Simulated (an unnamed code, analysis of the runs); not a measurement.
# Scatterers in a linear Cu chain, part 4 of 5

Which defect blocks the current most, and in which spin?

unnamed code; DFT RPBE, plane waves, PAW; relaxation of a chain's period (the session's first sound run).

So far, transmission at the energy nearest the Fermi level, one spin: step 5 (transmission between the leads, defect one Cu replaced by Mg) 0.937.

## Step 7: Relaxing the junction, defect one Cu replaced by Pb

This step: DFT RPBE, plane waves, PAW; relaxation of a junction in a chain, ends held (unnamed code).

System of this step: linear Cu chain, one Cu replaced by Pb. The cell holds 13 atoms: 12 Cu and 1 Pb. Its edges and angles: a = 7.500 Å, b = 7.500 Å, c = 30.727 Å, α = 90.0°, β = 90.0°, γ = 90.0°. Regions: held atoms, 8 atoms (8 Cu); free atoms, 5 atoms (4 Cu and 1 Pb). Vacuum lies along a and b. The structure's axis is c.

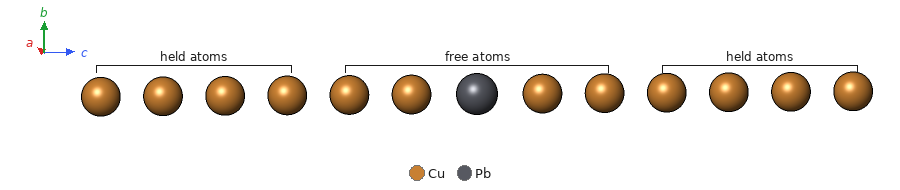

The cell of this step (copper orange, lead dark grey).

5 atoms at the defect are free to relax, while 8 stay where the perfect chain has them, so that the ends still repeat as a lead.

File input.yaml:

```yaml
crystal:
  lattice:
    - [7.5, 0.0, 0.0]
    - [0.0, 7.5, 0.0]
    - [0.0, 0.0, 30.7271046627]
  atoms:
    - { symbol: Cu, position: [0.5, 0.5, 0.0] }
    - { symbol: Cu, position: [0.5, 0.5, 0.076292213] }
    - { symbol: Cu, position: [0.5, 0.5, 0.152584426] }
    - { symbol: Cu, position: [0.5, 0.5, 0.22887664] }
    - { symbol: Cu, position: [0.5, 0.5, 0.305168853] }
    - { symbol: Cu, position: [0.5, 0.5, 0.381461066] }
    - { symbol: Pb, position: [0.5, 0.5, 0.461853893] }
    - { symbol: Cu, position: [0.5, 0.5, 0.542246721] }
    - { symbol: Cu, position: [0.5, 0.5, 0.618538934] }
    - { symbol: Cu, position: [0.5, 0.5, 0.694831147] }
    - { symbol: Cu, position: [0.5, 0.5, 0.77112336] }
    - { symbol: Cu, position: [0.5, 0.5, 0.847415574] }
    - { symbol: Cu, position: [0.5, 0.5, 0.923707787] }
kpoints:
  mp_grid: { grid: [1, 1, 2] }
scf:
  occupations: { method: fermi_dirac, width: 0.05 }
hamiltonian:
  xc: rpbe
relax:
  constraints: [{ sites: [0, 1, 2, 3, 9, 10, 11, 12] }]
  f_tol: 0.03
  max_steps: 40
```

Command:

```sh
dft run input.yaml --threads 4 --pin off --max-ram 8192MiB --backend cpu --events-out ev --progress --plain --runs-dir out
```

Numbers of over 12 decimals in the logs are rounded to 6 here.

The program printed:

```text
[...]
Crystal: 13 atoms, lattice volume = 1728.400 Å³
Basis set: ecut = 420 eV, 33815 PW (Γ), exchange–correlation on 108×108×432 points (8 copies of the dense FFT grid, shifted against one another)
Bands: 146, of which v1, the nominal top of the filled ones, is band 121 counted from 1 (120 counted from 0)
Symmetry: 16 space group operations
[...]
k-points: 2
[...]
SCF iter   1: F=—  HF=-91465.159455 eV  |F-HF|=—  |Δ(HF+E_count)|=         —  Δρ=7.94e-3  dr2=4.77e0  ethr=1.77e-3  ⟨swp⟩=10.0  Hψ=1443  notcnv=0  defer=1
[...]
SCF iter  16: F=-91464.855303 eV  HF=-91464.855319 eV  |F-HF|=1.53e-5  |Δ(HF+E_count)|=   1.91e-6  Δρ=1.97e-5  dr2=1.41e-5  ethr=9.30e-9  ⟨swp⟩=3.0  Hψ=689  notcnv=0
SCF 1 converged in 16 iterations: F = -91464.855303 eV  dr2 = 1.41e-5
[...]
relax step   1: F+E_penalty+E_count = -91464.85530330 eV  Δ(F+E_penalty+E_count) = +0.000e0 eV  max|allowed force component| = 5.492e-1 eV/Å  Δτ_max = 0.0000 Å  (16 SCF iters, dr2 threshold 2.25e-5 eV, accepted)
[...]
SCF iter   9: F=-91464.878983 eV  HF=-91464.878985 eV  |F-HF|=2.29e-6  |Δ(HF+E_count)|=   1.60e-6  Δρ=1.06e-5  dr2=2.32e-6  ethr=7.79e-9  ⟨swp⟩=4.0  Hψ=791  notcnv=0
SCF 2 converged in 9 iterations: F = -91464.878983 eV  dr2 = 2.32e-6
relax step   2: F+E_penalty+E_count = -91464.87898286 eV  Δ(F+E_penalty+E_count) = -2.368e-2 eV  max|allowed force component| = 1.761e-1 eV/Å  Δτ_max = 0.0369 Å  (9 SCF iters, dr2 threshold 1.88e-5 eV, accepted)
SCF iter   1: F=—  HF=-91464.882384 eV  |F-HF|=—  |Δ(HF+E_count)|=         —  Δρ=3.35e-4  dr2=3.96e-3  ethr=1.62e-5  ⟨swp⟩=4.5  Hψ=549  notcnv=0  defer=26
[...]
SCF iter   9: F=-91464.881753 eV  HF=-91464.881753 eV  |F-HF|=5.60e-7  |Δ(HF+E_count)|=   1.50e-7  Δρ=4.59e-6  dr2=4.26e-7  ethr=8.01e-10  ⟨swp⟩=4.0  Hψ=909  notcnv=0
SCF 3 converged in 9 iterations: F = -91464.881753 eV  dr2 = 4.26e-7
relax step   3: F+E_penalty+E_count = -91464.88175273 eV  Δ(F+E_penalty+E_count) = -2.770e-3 eV  max|allowed force component| = 1.659e-2 eV/Å  Δτ_max = 0.0148 Å  (9 SCF iters, dr2 threshold 1.94e-6 eV, accepted)
[...]
SCF iter   3: F=-91464.881753 eV  HF=-91464.881753 eV  |F-HF|=4.07e-8  |Δ(HF+E_count)|=   2.50e-7  Δρ=1.67e-6  dr2=3.07e-8  ethr=4.13e-11  ⟨swp⟩=3.0  Hψ=1102  notcnv=0
SCF 4 converged in 3 iterations: F = -91464.881753 eV  dr2 = 3.07e-8
[...]
relax step   4: F+E_penalty+E_count = -91464.88175315 eV  Δ(F+E_penalty+E_count) = -4.266e-7 eV  max|allowed force component| = 1.662e-2 eV/Å  Δτ_max = 0.0000 Å  (3 SCF iters, accepted)
SCF converged after 3 iterations
Free energy (F): -91464.881753 eV
[...]
Internal energy: -91464.701583 eV  (E = F + TS)
E sigma→0 (E₀):  -91464.791668 eV
Entropy (-TS):   -0.180170 eV (-13.859 meV/atom)
Fermi energy:    -2.710954 eV
[...]
--- Forces (eV/Å), atoms counted from 1 ---
  atom   1  Cu    -0.00000000     0.00000000     0.05804215
  atom   2  Cu    -0.00000000     0.00000000    -0.07071181
  atom   3  Cu    -0.00000000    -0.00000000     0.06489042
  atom   4  Cu     0.00000000     0.00000000    -0.15281178
  atom   5  Cu    -0.00000000     0.00000000     0.01662313
  atom   6  Cu    -0.00000000     0.00000000    -0.00684741
  atom   7  Pb     0.00000000     0.00000000     0.00000000
  atom   8  Cu    -0.00000000    -0.00000000     0.00684741
  atom   9  Cu    -0.00000000    -0.00000000    -0.01662313
  atom  10  Cu     0.00000000    -0.00000000     0.15281178
  atom  11  Cu    -0.00000000     0.00000000    -0.06489042
  atom  12  Cu     0.00000000     0.00000000     0.07071181
  atom  13  Cu    -0.00000000     0.00000000    -0.05804215
  max |Σ_I F_I| component: 5.25e-24 eV/Å
--- Relaxed structure (4 steps of the walk, 4 accepted, 0 SCFs on fresh bases) ---
  F+E_penalty+E_count = -91464.88175315 eV   max|allowed force component| = 1.662e-2 eV/Å
  atoms:
    - { symbol: Cu, position: [0.5, 0.5, -1.1538460251361635e-10] }
    - { symbol: Cu, position: [0.5, 0.5, 0.076292] }
    - { symbol: Cu, position: [0.5, 0.5, 0.152584] }
    - { symbol: Cu, position: [0.5, 0.5, 0.228877] }
    - { symbol: Cu, position: [0.5, 0.5, 0.304838] }
    - { symbol: Cu, position: [0.5, 0.5, 0.379778] }
    - { symbol: Pb, position: [0.5, 0.5, 0.461854] }
    - { symbol: Cu, position: [0.5, 0.5, 0.543929] }
    - { symbol: Cu, position: [0.5, 0.5, 0.618870] }
    - { symbol: Cu, position: [0.5, 0.5, 0.694831] }
    - { symbol: Cu, position: [0.5, 0.5, 0.771123] }
    - { symbol: Cu, position: [0.5, 0.5, 0.847416] }
    - { symbol: Cu, position: [0.5, 0.5, 0.923708] }
```

The job ended after 37 s (4 threads of Arm Neoverse V1, shared host; peak memory 2.5 GiB).

Relaxation path:

| step | energy less that of the first step (eV) | largest force component (eV/Å) |
| --- | --- | --- |
| 1 | 0.0000 | 0.5492 |
| 2 | -0.0237 | 0.1761 |
| 3 | -0.0264 | 0.0166 |
| 4 | -0.0264 | 0.0166 |

The run keeps the 16 symmetry operations that it works with, so distortions that break them were not tested.

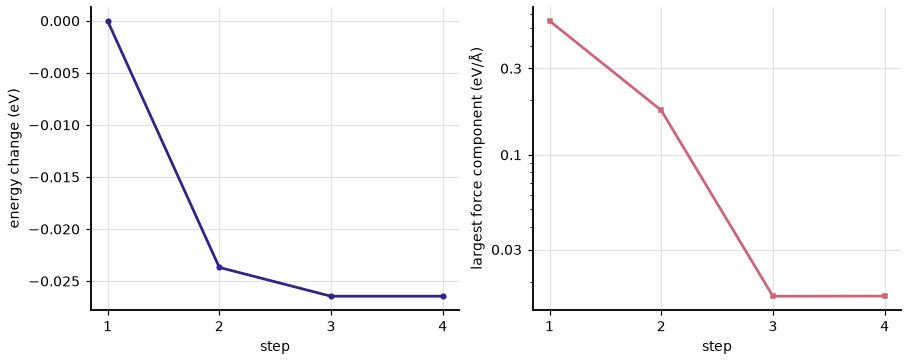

Energy and largest force along the relaxation.

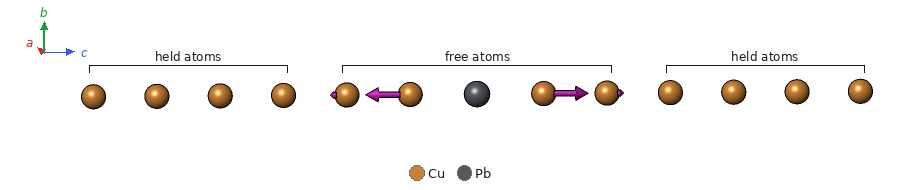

Displacements in the relaxation, exaggerated; the longest in the cell stands for 0.05 Å.

The atoms that moved most (Å):

| atom | dx | dy | dz | length |
| --- | --- | --- | --- | --- |
| Cu6 | 0.000 | 0.000 | -0.052 | 0.052 |
| Cu8 | 0.000 | 0.000 | 0.052 | 0.052 |
| Cu5 | 0.000 | 0.000 | -0.010 | 0.010 |
| Cu9 | 0.000 | 0.000 | 0.010 | 0.010 |

Final coordinates:

```cif
data_structure
_symmetry_space_group_name_H-M 'P 1'
_symmetry_Int_Tables_number 1
_cell_length_a 7.5000
_cell_length_b 7.5000
_cell_length_c 30.7271
_cell_angle_alpha 90.000
_cell_angle_beta 90.000
_cell_angle_gamma 90.000
_cell_volume 1728.40
loop_
_atom_site_label
_atom_site_type_symbol
_atom_site_fract_x
_atom_site_fract_y
_atom_site_fract_z
_atom_site_occupancy
Cu1 Cu 0.50000 0.50000 0.00000 1
Cu2 Cu 0.50000 0.50000 0.07629 1
Cu3 Cu 0.50000 0.50000 0.15258 1
Cu4 Cu 0.50000 0.50000 0.22888 1
Cu5 Cu 0.50000 0.50000 0.30484 1
Cu6 Cu 0.50000 0.50000 0.37978 1
Pb7 Pb 0.50000 0.50000 0.46185 1
Cu8 Cu 0.50000 0.50000 0.54393 1
Cu9 Cu 0.50000 0.50000 0.61887 1
Cu10 Cu 0.50000 0.50000 0.69483 1
Cu11 Cu 0.50000 0.50000 0.77112 1
Cu12 Cu 0.50000 0.50000 0.84742 1
Cu13 Cu 0.50000 0.50000 0.92371 1
```

Numbers from this step:

* energy at zero smearing: -91464.7917 eV

The largest force component on a free atom ends at 0.017 eV/Å, under the limit of 0.03. Pb ends nearest to Cu at 2.52 Å and Cu at 2.52 Å.

## Step 8: Transmission between the leads, defect one Cu replaced by Pb

This step: DFT RPBE, plane waves, PAW; transmission of a junction in a chain (unnamed code).

The transmission is computed for this geometry in the same way.

File input.yaml:

```yaml
crystal:
  lattice:
    - [7.5, 0.0, 0.0]
    - [0.0, 7.5, 0.0]
    - [0.0, 0.0, 30.7271046627]
  atoms:
    - { symbol: Cu, position: [0.5, 0.5, -1.0e-10] }
    - { symbol: Cu, position: [0.5, 0.5, 0.0762922129] }
    - { symbol: Cu, position: [0.5, 0.5, 0.1525844264] }
    - { symbol: Cu, position: [0.5, 0.5, 0.2288766399] }
    - { symbol: Cu, position: [0.5, 0.5, 0.3048381759] }
    - { symbol: Cu, position: [0.5, 0.5, 0.3797784909] }
    - { symbol: Pb, position: [0.5, 0.5, 0.4618538934] }
    - { symbol: Cu, position: [0.5, 0.5, 0.5439292958] }
    - { symbol: Cu, position: [0.5, 0.5, 0.6188696109] }
    - { symbol: Cu, position: [0.5, 0.5, 0.6948311469] }
    - { symbol: Cu, position: [0.5, 0.5, 0.7711233604] }
    - { symbol: Cu, position: [0.5, 0.5, 0.8474155739] }
    - { symbol: Cu, position: [0.5, 0.5, 0.9237077869] }
kpoints:
  mp_grid: { grid: [1, 1, 4] }
scf:
  occupations: { method: fermi_dirac, width: 0.05 }
hamiltonian:
  xc: rpbe
output:
  transmission:
    e_range: [-2, 2]
    de: 0.035
    kmesh: [1, 1]
    reduced_basis: true
    leads: [[12, 0]]
  dos: { projected: true, e_range: [-4, 3] }
  write_potential: true
  write_density: true
  volumetric_format: npy
```

The program printed:

```text
[...]
Crystal: 13 atoms, lattice volume = 1728.400 Å³
Basis set: ecut = 420 eV, 33815 PW (Γ)
Bands: 146, of which v1, the nominal top of the filled ones, is band 121 counted from 1 (120 counted from 0)
Symmetry: 16 space group operations
[...]
k-points: 3 of 4
[...]
SCF iter   1: F=—  HF=-91465.197377 eV  |F-HF|=—  |Δ(HF+E_count)|=         —  Δρ=8.00e-3  dr2=4.72e0  ethr=1.77e-3  ⟨swp⟩=9.3  Hψ=2096  notcnv=0  defer=2
[...]
SCF iter  23: F=-91464.901307 eV  HF=-91464.901307 eV  |F-HF|=9.07e-8  |Δ(HF+E_count)|=   7.17e-8  Δρ=1.40e-6  dr2=4.25e-8  ethr=4.13e-11  ⟨swp⟩=13.3  Hψ=1792  notcnv=0
SCF 1 converged in 23 iterations: F = -91464.901307 eV  dr2 = 4.25e-8
[...]
transmission: 38 of 228 steps passed
transmission: 76 of 228 steps passed
[...]
transmission: 228 of 228 steps passed
[...]
SCF converged after 23 iterations
Free energy (F): -91464.901307 eV
[...]
Internal energy: -91464.744560 eV  (E = F + TS)
E sigma→0 (E₀):  -91464.822933 eV
Entropy (-TS):   -0.156746 eV (-12.057 meV/atom)
Fermi energy:    -2.705302 eV
[...]
--- Band table (eV) ---
  k-point 0: bands = [... 117 lower, -2.8798, -2.8363, -2.8363, -2.7666, -2.6702, -2.5784, -2.5784, -1.5818, ... 21 higher]
  k-point 1: bands = [... 117 lower, -2.9181, -2.8787, -2.8394, -2.8394, -2.5781, -2.5781, -2.4728, -1.8210, ... 21 higher]
  k-point 2: bands = [... 117 lower, -2.9779, -2.8792, -2.8428, -2.8428, -2.5778, -2.5778, -2.2657, -2.0615, ... 21 higher]
--- Transmission ---
  basis      : 497 plane waves across, 38 finite elements along
  points     : 1, standing for a mesh of 1 x 1
[...]
filled         : 43.1 meV over the level at which it is neutral
    channels       : 1.000000e0 a spin
[...]
junction   : crystal 0 to crystal 0, -0.47 to 27.91 Å
    transmission   : 8.869401e-1 a spin
[...]
conductance    : 1.2208e14 S/m² at 300 K (1.2373e14 on every other energy)
[...]
resistance     : 1.4636e-3 Ω µm² beyond half of each lead's own
```

The job ended after 70 s (4 threads; peak memory 3.5 GiB; 4.2 min of CPU time).

This step gave:

- energy at zero smearing: -91464.8229 eV
- transmission at the energy nearest the Fermi level, one spin: 0.8869
- step of the lead's Hamiltonian: 8.6 meV
- conductance of the junction: 0.8863 G₀

Transmission, one spin against energy, zero at the Fermi level:

| energy (eV) | transmission, one spin |
| --- | --- |
| -2.000 | 0.389 |
| -1.790 | 0.0364 |
| -1.615 | 0.0335 |
| -1.545 | 0.515 |
| -1.405 | 0.289 |
| -1.195 | 0.514 |
| -1.055 | 1.05 |
| -0.985 | 0.0872 |
| -0.950 | 1.09 |
| -0.810 | 0.879 |
| -0.600 | 0.832 |
| -0.390 | 0.942 |
| -0.250 | 0.958 |
| -0.215 | 0.957 |
| -0.005 | 0.887 |
| 0.205 | 0.845 |
| 0.415 | 0.802 |
| 0.590 | 0.770 |
| 0.800 | 0.737 |
| 1.010 | 0.710 |
| 1.185 | 0.690 |
| 1.395 | 0.666 |
| 1.605 | 0.639 |
| 1.815 | 0.611 |

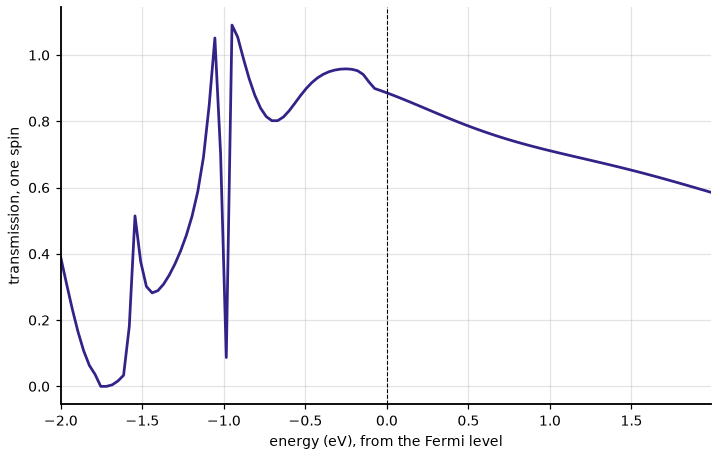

Transmission, one spin against energy.

Open channels of the lead, one spin against energy, zero at the Fermi level:

| energy (eV) | open channels of the lead, one spin |
| --- | --- |
| -2.0000 | 1 |
| -1.7550 | 1 |
| -1.5100 | 3 |
| -1.2650 | 3 |
| -0.9850 | 3 |
| -0.7400 | 6 |
| -0.4950 | 6 |
| -0.2500 | 4 |
| -0.0050 | 1 |
| 0.2400 | 1 |
| 0.4850 | 1 |
| 0.7650 | 1 |
| 1.0100 | 1 |
| 1.2550 | 1 |
| 1.5000 | 1 |
| 1.7450 | 1 |

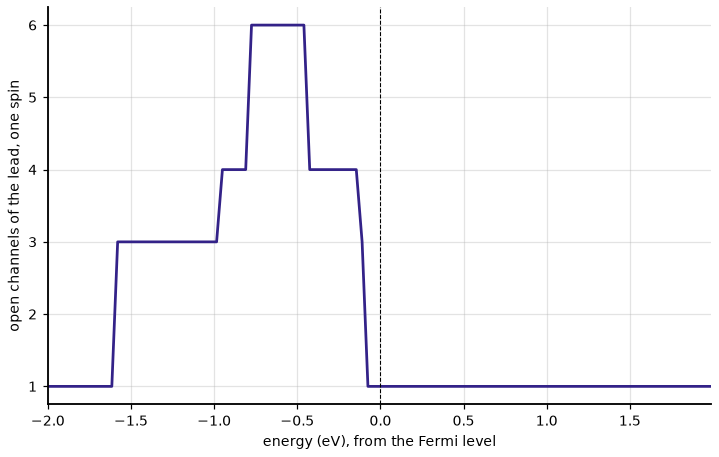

Open channels of the lead, one spin, plotted against energy.

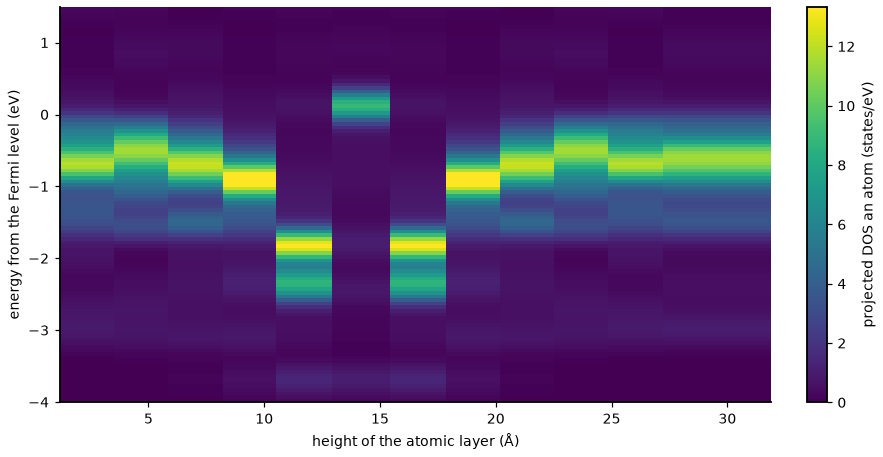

Projected DOS an atom over height of the atomic layer and energy from the Fermi level. Layers: Cu Cu Cu Cu Cu Pb Cu Cu Cu Cu Cu Cu Cu (hydrogen named only where alone); broadened by a Gaussian of 0.15 eV, since few k-points sample the long cell.

The conductance is 0.886 G₀, with 1 channel a spin open in the lead. The lead's Hamiltonian steps by 8.6 meV, which the program lets pass, though it counts in the error estimate.

## Step 9: Landauer integrals

This step: Landauer integrals over the computed T(E), interpolated linearly between its energies (analysis of the runs above).

This step gave:

| Item | Value |
| --- | --- |
| conductance at 300 K, interpolated from T(E) | 0.8863 G₀ |
| thermopower at 300 K | 1.764 μV/K |
| Lorenz number over L0 | 1.003 |

T(E) held rigid; rough near sharp steps of T(E). Conductance at 300 K against shift of the leads' level:

| shift of the leads' level (eV) | conductance at 300 K (G₀) |
| --- | --- |
| -1.6 | 0.155 |
| -1.4 | 0.305 |
| -1.2 | 0.521 |
| -1.0 | 0.659 |
| -0.8 | 0.876 |
| -0.6 | 0.836 |
| -0.4 | 0.936 |
| -0.2 | 0.951 |
| 0.0 | 0.886 |
| 0.2 | 0.846 |
| 0.4 | 0.805 |
| 0.6 | 0.768 |
| 0.8 | 0.737 |
| 1.0 | 0.711 |
| 1.2 | 0.688 |
| 1.4 | 0.665 |
| 1.6 | 0.640 |

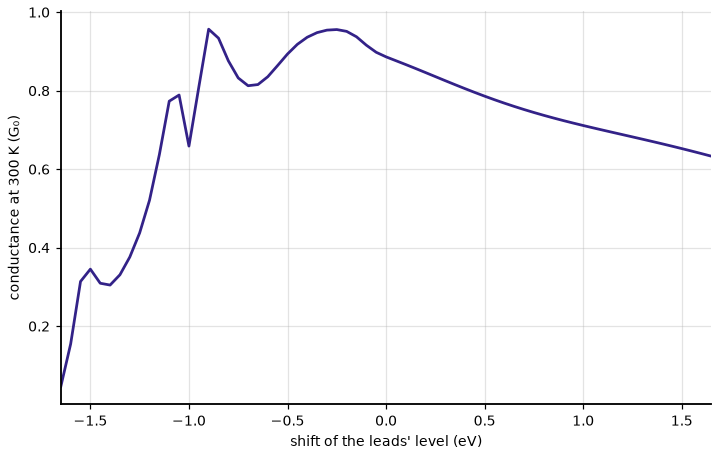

Conductance at 300 K, plotted against shift of the leads' level.

T(E) held rigid; rough near sharp steps of T(E). Table of thermopower at 300 K by shift of the leads' level:

| shift of the leads' level (eV) | thermopower at 300 K (μV/K) |
| --- | --- |
| -1.6 | -131 |
| -1.4 | -5.82 |
| -1.2 | -27.6 |
| -1.0 | 1.71 |
| -0.8 | 8.26 |
| -0.6 | -4.27 |
| -0.4 | -2.33 |
| -0.2 | 1.38 |
| 0.0 | 1.76 |
| 0.2 | 1.78 |
| 0.4 | 1.80 |
| 0.6 | 1.63 |
| 0.8 | 1.40 |
| 1.0 | 1.24 |
| 1.2 | 1.22 |
| 1.4 | 1.32 |
| 1.6 | 1.50 |

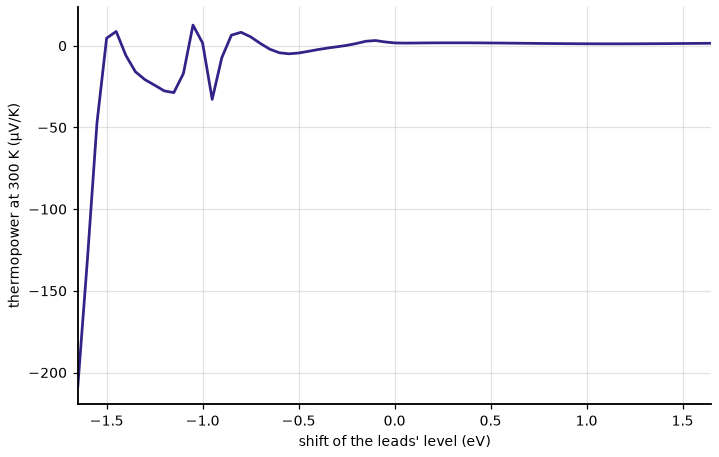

Thermopower at 300 K, plotted against shift of the leads' level.

The two levels move by half the bias each and T(E) is held rigid. The current from the zero-bias T(E) by bias:

| bias (V) | current from the zero-bias T(E) (μA) |
| --- | --- |
| 0.000 | 0 |
| 0.100 | 6.87 |
| 0.200 | 13.8 |
| 0.300 | 20.7 |
| 0.400 | 27.6 |
| 0.500 | 34.6 |
| 0.600 | 41.5 |
| 0.700 | 48.4 |
| 0.800 | 55.2 |
| 0.900 | 61.9 |
| 1.000 | 68.5 |
| 1.100 | 74.9 |
| 1.200 | 81.2 |
| 1.300 | 87.3 |
| 1.400 | 93.4 |
| 1.500 | 99.5 |
| 1.600 | 106 |
| 1.700 | 112 |
| 1.800 | 119 |
| 1.900 | 125 |
| 2.000 | 130 |

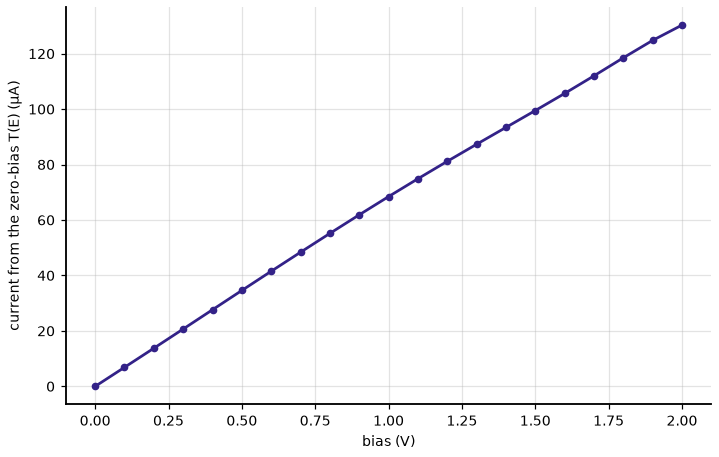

Current from the zero-bias T(E) against bias.

The thermopower is 1.76 μV/K. The Lorenz ratio is 1.00, where the Wiedemann-Franz law gives 1. Moving the level by up to 0.1 eV either way gives 1.6 to 3.2 μV/K.

[end of part 4 of 5]

[Logs are printed without paths, hosts, clocks, repeated set-up lines and the standing remarks that a program may print on its own settings, such as how far it seeks lower states.]

[Hosts, paths, dates, database ids (printed as entryN), source tags and the programs' standing remarks are cut or masked in the printed files.]
